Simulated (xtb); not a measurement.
## C$_{3}$H$_{7}$Se: molecular dynamics (part 1 of 2)

C$_{3}$H$_{7}$Se, multiplicity 2, SMILES CC(C)[Se], computed with GFN-FF (xtb 6.7.1).

The dynamics carries a metadynamics bias. The geometry was optimised with GFN2-xTB.

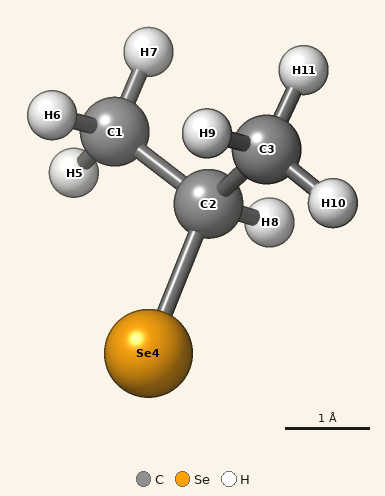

Fig. 1: The input geometry (ball-and-stick view, seen at a tilt; atoms are numbered from 1 in the order of the input).

Summary:

- outcome: finished
- trajectory: 25 frames kept, 480 fs
- potential energy (a single point apart from the frames shown): −1.455755 hartree
- dispersion energy (a single point apart from the frames shown): −0.005308 hartree
- hardware: 1 thread of Arm Neoverse V1, 24 GiB of memory available, shared host
- peak memory: 0.073 GiB

Notes:

So short a trajectory is not equilibrated.

Input (mol.coord):
```
$coord
     -0.061737352492      1.755574467039     -1.688054552606  c
     -0.411846911601     -0.837602207479     -0.513362999016  c
      0.822862343707     -1.042372930344      2.067322585818  c
     -4.085398908828     -1.635879214305     -0.242697526186  se
     -0.978689159944      1.860718828613     -3.525397469057  h
     -0.860600174416      3.210436815865     -0.474245668236  h
      1.944414798672      2.140738445760     -1.935892133850  h
      0.336182277571     -2.294581049566     -1.774774084465  h
      0.040780289769      0.359633778778      3.353073343752  h
      0.529935897129     -2.909724697654      2.877278100094  h
      2.847496016370     -0.715034571036      1.895867734531  h
$end
```

File xtb.inp:
```
$md
   temp=350
   time=0.5
   step=1
   dump=20
   hmass=1
   shake=0
$metadyn
   kpush=0.022
   alp=0.3
$wall
   potential=logfermi
   sphere: 8.5, all
$end
```

Run as:
```bash
xtb mol.coord --gfnff --metadyn 50 -I xtb.inp --chrg 0 --uhf 1 --parallel 1 | tee mol.out
```

What the program printed:
```
* xtb version 6.7.1
   ID    Z sym.   atoms
    1    6 c      1-3
    2   34 se     4
    3    1 h      5-11
spherical wallpotential with radius    4.4980067 Å

           -------------------------------------------------
          |                Calculation Setup                |
           -------------------------------------------------

          program call               : xtb mol.coord --gfnff --metadyn 50 -I xtb.inp --chrg 0 --uhf 1 --parallel 1
          coordinate file            : mol.coord
          omp threads                :                     1

          ==================== Thresholds ====================
          CN  :   150.00000
          rep :   500.00000
          disp:  2500.00000
          HB1 :   250.00000
          HB2 :   450.00000

          Pauling EN used:
          Z : 1  EN :  2.20
          Z : 6  EN :  2.55
          Z :34  EN :  2.55
          electric field strengths (au): 0.000

           -------------------------------------------------
          |           Force Field Initialization            |
           -------------------------------------------------

          distances ...
          ----------------------------------------
          generating topology and atomic info file ...
          pair mat ...
          computing topology distances matrix with Floyd-Warshall algo ...
          making topology EEQ charges ...
          #fragments for EEQ constrain: 1
          ----------------------------------------
          generating topology and atomic info file ...
          pair mat ...
          computing topology distances matrix with Floyd-Warshall algo ...
          making topology EEQ charges ...
          #fragments for EEQ constrain: 1
          rings ...
          # BATM   54
          # H in HB   0

  atom   neighbors  erfCN metchar sp-hybrid imet pi  qest     coordinates
    1  c       4    3.51   0.00         3    0    0  -0.057   -0.061737    1.755574   -1.688055
    2  c       4    3.48   0.00         3    0    0  -0.006   -0.411847   -0.837602   -0.513363
    3  c       4    3.51   0.00         3    0    0  -0.057    0.822862   -1.042373    2.067323
    4  se      1    1.03   0.00         2    0    0  -0.097   -4.085399   -1.635879   -0.242698
    5  h       1    0.97   0.00         0    0    0   0.032   -0.978689    1.860719   -3.525397
    6  h       1    0.97   0.00         0    0    0   0.032   -0.860600    3.210437   -0.474246
    7  h       1    0.97   0.00         0    0    0   0.032    1.944415    2.140738   -1.935892
    8  h       1    0.97   0.00         0    0    0   0.029    0.336182   -2.294581   -1.774774
    9  h       1    0.97   0.00         0    0    0   0.032    0.040780    0.359634    3.353073
   10  h       1    0.97   0.00         0    0    0   0.032    0.529936   -2.909725    2.877278
   11  h       1    0.97   0.00         0    0    0   0.032    2.847496   -0.715035    1.895868

          #atoms :   11
          #bonds :   10
          #angl  :   18
          #tors  :   18
          #nmol  :   1
          #optfrag :   1
           -------------------------------------------------
          |                   G F N - F F                   |
          |          A general generic force-field          |
          |                  Version 1.0.3                  |
           -------------------------------------------------
          Number of HB bonds (bound hydrogen)     0
          Number of HB bonds (unbound hydrogen)   0
          Number of XB bonds                      0

 E+G (total)                   0 d,  0 h,  0 min,  0.000 sec
 distance/D3 list               ...        0 min,  0.000 sec (  1.096%)
 non bonded repulsion           ...        0 min,  0.000 sec (  6.620%)
 dCN                            ...        0 min,  0.000 sec (  4.624%)
 EEQ energy and q               ...        0 min,  0.000 sec ( 18.637%)
 D3                             ...        0 min,  0.000 sec ( 10.587%)
 EEQ gradient                   ...        0 min,  0.000 sec (  3.002%)
 bonds                          ...        0 min,  0.000 sec (  8.923%)
 bend and torsion               ...        0 min,  0.000 sec ( 16.014%)
 bonded ATM                     ...        0 min,  0.000 sec (  5.032%)
 HB/XB (incl list setup)        ...        0 min,  0.000 sec ( 15.761%)

         :::::::::::::::::::::::::::::::::::::::::::::::::::::
         ::                     SUMMARY                     ::
         :::::::::::::::::::::::::::::::::::::::::::::::::::::
         :: total energy              -1.455755090799 Eh    ::
         :: gradient norm              0.027686127374 Eh/a0 ::
         ::.................................................::
         :: bond energy               -1.527323913340 Eh    ::
         :: angle energy               0.000659762015 Eh    ::
         :: torsion energy             0.000049429612 Eh    ::
         :: repulsion energy           0.081963888880 Eh    ::
         :: electrostat energy        -0.005410070020 Eh    ::
         :: dispersion energy         -0.005308488651 Eh    ::
         :: HB energy                  0.000000000000 Eh    ::
         :: XB energy                  0.000000000000 Eh    ::
         :: bonded atm energy         -0.000385699295 Eh    ::
         :: external energy            0.000000000000 Eh    ::
         :: add. restraining           0.000000000000 Eh    ::
         :: total charge              -0.000000000000 e     ::
         :::::::::::::::::::::::::::::::::::::::::::::::::::::

           -------------------------------------------------
          |                Property Printout                |
           -------------------------------------------------

molecular dipole:
                 x           y           z       tot (Debye)
 q only:        0.527       0.205       0.029       1.438

           -------------------------------------------------
          | TOTAL ENERGY               -1.455755090799 Eh   |
          | GRADIENT NORM               0.027686127374 Eh/α |
           -------------------------------------------------
           -------------------------------------------------
          |                  Meta Dynamics                  |
           -------------------------------------------------
 trajectories on xtb.trj or xtb.trj.<n>

 MD time /ps        :    0.50
 dt /fs             :    1.00
 SCC accuracy       :    2.00
 temperature /K     :  350.00
 max steps          :   500
 block length (av.) :  5000
 dumpstep(trj) /fs  :   20.00    20
 dumpstep(coords)/fs: 1000.00  1000
 H atoms mass (amu) :     1
 # deg. of freedom  :    33
 SHAKE off
 Berendsen THERMOSTAT on
 --- metadynamics parameter ---
 kpush  :    0.022
 alpha  :    0.300
 update :      50
         time (ps)    <Epot>      Ekin   <T>   T     Etot
      0    0.00      0.00000   0.0532    0.    0.    -1.40222
    200    0.20     -1.41059   0.0215  403.  412.    -1.39628
    400    0.40     -1.41198   0.0196  399.  375.    -1.39060
 average properties
 Epot               :  -1.4123280085028913
 Epot (accurate SCC):  -1.4166422854561085
 Ekin               :   2.0747232134884965E-002
 Etot               :  -1.3915807763680066
 T                  :   397.05841922170100
 thermostating problem
 normal exit of md()
########################################################################
[WARNING] Runtime exception occurred
-1- gfnff_setup: Could not read topology file.
########################################################################

------------------------------------------------------------------------
------------------------------------------------------------------------
 total:
 *  cpu-time:     0 d,  0 h,  0 min,  0.026 sec
 * ratio c/w:     1.000 speedup
 SCF:
 *  cpu-time:     0 d,  0 h,  0 min,  0.000 sec
 * ratio c/w:     0.997 speedup
 MD:
 *  cpu-time:     0 d,  0 h,  0 min,  0.024 sec
 * ratio c/w:     1.000 speedup
```

Standard error:
```
normal termination of xtb
```

Trajectory as extended XYZ (Å, eV, eV/Å), 25 frames, from step=0 to step=24:
```
11
Properties=species:S:1:pos:R:3 step=0 time_fs=0.0 energy=-39.60413
C    -0.0327    0.9290   -0.8933
C    -0.2179   -0.4432   -0.2717
C     0.4354   -0.5516    1.0940
Se   -2.1619   -0.8657   -0.1284
H    -0.5179    0.9847   -1.8656
H    -0.4554    1.6989   -0.2510
H     1.0289    1.1328   -1.0244
H     0.1779   -1.2142   -0.9392
H     0.0216    0.1903    1.7744
H     0.2804   -1.5398    1.5226
H     1.5068   -0.3784    1.0032
11
Properties=species:S:1:pos:R:3 step=1 time_fs=20.0 energy=-38.72141
C    -0.1469    0.8442   -0.8708
C    -0.3035   -0.5669   -0.3187
C     0.3183   -0.5450    1.0597
Se   -2.1155   -0.8399   -0.1237
H    -0.2719    0.9564   -1.8889
H    -0.8106    1.5647   -0.2868
H     0.8895    1.3561   -0.7542
H     0.2195   -1.1810   -1.0981
H    -0.1569    0.1068    1.7553
H     0.3090   -1.5502    1.6433
H     1.4416   -0.3526    0.9418
11
Properties=species:S:1:pos:R:3 step=2 time_fs=40.0 energy=-38.60232
C    -0.1842    0.8728   -0.9429
C    -0.2550   -0.5027   -0.2809
C     0.3552   -0.6197    1.0768
Se   -2.1146   -0.8374   -0.1226
H    -0.2914    0.8401   -1.9586
H    -0.9740    1.5899   -0.5111
H     0.8014    1.4839   -0.7839
H     0.0570   -1.3474   -0.9700
H    -0.2413   -0.0170    1.7323
H     0.1713   -1.6622    1.5901
H     1.4475   -0.4045    1.3284
11
Properties=species:S:1:pos:R:3 step=3 time_fs=60.0 energy=-38.64232
C    -0.1148    0.9301   -1.0071
C    -0.2144   -0.3885   -0.2648
C     0.3641   -0.6641    1.1634
Se   -2.1456   -0.8559   -0.1240
H    -0.3781    0.8230   -2.0513
H    -0.8661    1.6737   -0.6514
H     0.9249    1.3148   -0.8757
H     0.2804   -1.2012   -0.8311
H     0.2026   -0.0224    2.0469
H     0.4008   -1.7468    1.4586
H     1.4220   -0.4204    0.9856
11
Properties=species:S:1:pos:R:3 step=4 time_fs=80.0 energy=-38.51920
C     0.0143    0.9628   -0.9283
C    -0.3390   -0.4124   -0.2304
C     0.5093   -0.5777    1.0892
Se   -2.1668   -0.8757   -0.1294
H    -0.4270    0.9435   -1.9869
H    -0.5420    1.7614   -0.5059
H     1.0646    1.0955   -0.9478
H     0.0042   -1.2360   -0.8372
H    -0.0306    0.2058    1.6930
H     0.2452   -1.5327    1.4373
H     1.5463   -0.3942    1.1854
11
Properties=species:S:1:pos:R:3 step=5 time_fs=100.0 energy=-38.29055
C     0.0742    0.9187   -0.8305
C    -0.2387   -0.4687   -0.3002
C     0.4629   -0.4509    1.0639
Se   -2.1926   -0.8852   -0.1282
H    -0.4594    1.1308   -1.8620
H    -0.2208    1.5708   -0.0845
H     1.0804    1.0223   -1.0054
H     0.2132   -1.1439   -1.0271
H     0.1247    0.4188    1.7167
H     0.3410   -1.3765    1.4775
H     1.4576   -0.3485    0.6897
11
Properties=species:S:1:pos:R:3 step=6 time_fs=120.0 energy=-38.63079
C     0.0274    0.9523   -0.8675
C    -0.2331   -0.4680   -0.2912
C     0.4881   -0.5102    1.0762
Se   -2.1864   -0.8823   -0.1299
H    -0.6070    1.1705   -1.8170
H    -0.0275    1.6750   -0.0733
H     1.0298    1.0516   -1.2160
H     0.0972   -1.2717   -0.9947
H    -0.0331    0.3320    1.5796
H     0.1810   -1.3327    1.6854
H     1.5970   -0.2825    1.0645
```
